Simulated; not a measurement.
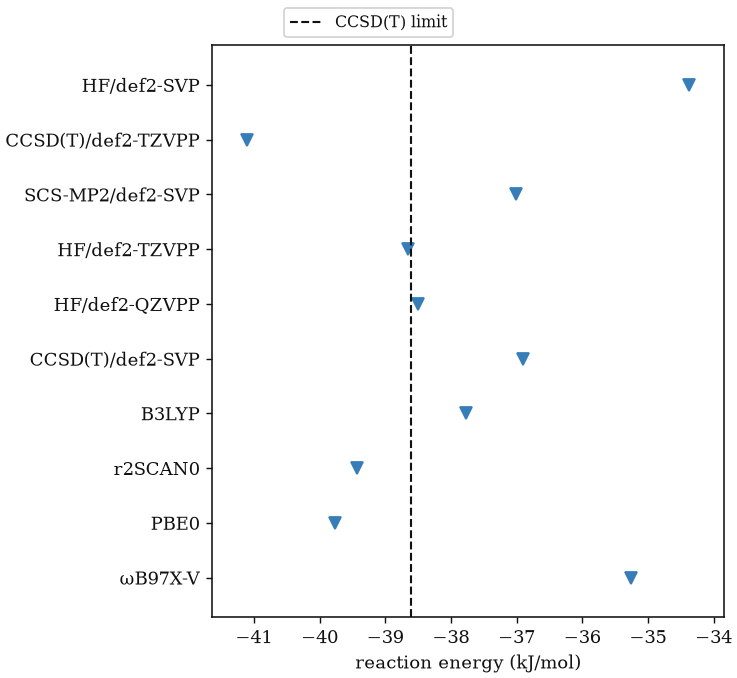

Electronic reaction energy of CH₆FGaSi (F[CH]([SiH3])[GaH2]) + CH₅B (BC) → CH₆BGa (B[CH2][GaH2]) + CH₅FSi (FC[SiH3]) (SMILES in brackets) at several levels (functionals in def2-TZVPP unless a basis is named), isolated molecules at PBE0-D4 triple-zeta geometries, minima by their frequencies, no zero-point or thermal terms. The line is frozen-core CCSD(T) at the basis limit (MP2 extrapolated from triple and quadruple zeta, plus CCSD(T) less MP2 in a smaller set). No dispersion term is added to B3LYP, r2SCAN0 and PBE0. The distance of HF/def2-SVP, CCSD(T)/def2-TZVPP, SCS-MP2/def2-SVP and CCSD(T)/def2-SVP to the limit includes basis error.

Question: What do zero-point energy and temperature add?

Answer: Zero-point change 5.6 kJ/mol; at 298.15 K and 1 bar the CCSD(T) limit plus thermal terms gives an enthalpy of reaction of −34.4 and a free energy of −37.4 kJ/mol (harmonic PBE0-D4 modes, ideal gas).

Question: What range do the values span, the line included?

Answer: From −41.1 kJ/mol (CCSD(T)/def2-TZVPP) to −34.4 kJ/mol (HF/def2-SVP).

Caveats: no scalar relativity up to krypton; outer-core shells are correlated without core-valence functions, which makes the correlated values less sure.
